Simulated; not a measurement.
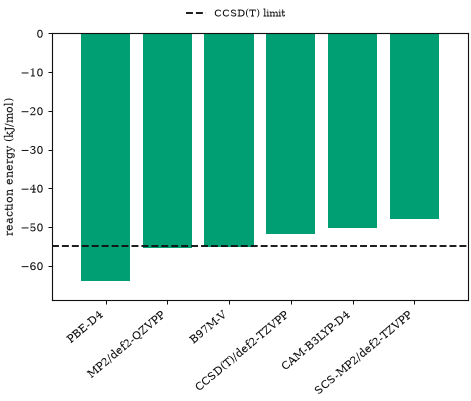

Electronic reaction energy of CH₈Ge₂ ([CH3][GeH2][GeH3]) + CH₇GaSi (C[SiH2][GaH2]) → CH₁₁GaGe₂Si (C[SiH]([GaH2])[GeH2][GeH3]) + CH₄ (C) (SMILES in brackets) at several levels (functionals in def2-TZVPP unless a basis is named), isolated molecules at PBE0-D4 triple-zeta geometries, minima by their frequencies, no zero-point or thermal terms. The line is frozen-core CCSD(T) at the basis limit (MP2 extrapolated from triple and quadruple zeta, plus CCSD(T) less MP2 in a smaller set). The distance of MP2/def2-QZVPP, CCSD(T)/def2-TZVPP and SCS-MP2/def2-TZVPP to the limit includes basis error.

What do zero-point energy and temperature add?

Zero-point change 3.3 kJ/mol; at 298.15 K and 1 bar the CCSD(T) limit plus thermal terms gives an enthalpy of reaction of −47.6 and a free energy of −42.0 kJ/mol (harmonic PBE0-D4 modes, ideal gas).

What range do the values span, the line included?

From −63.8 kJ/mol (PBE-D4) to −47.9 kJ/mol (SCS-MP2/def2-TZVPP).

Caveats: no scalar relativity up to krypton; outer-core shells are correlated without core-valence functions, which makes the correlated values less sure; one conformer of each flexible molecule.
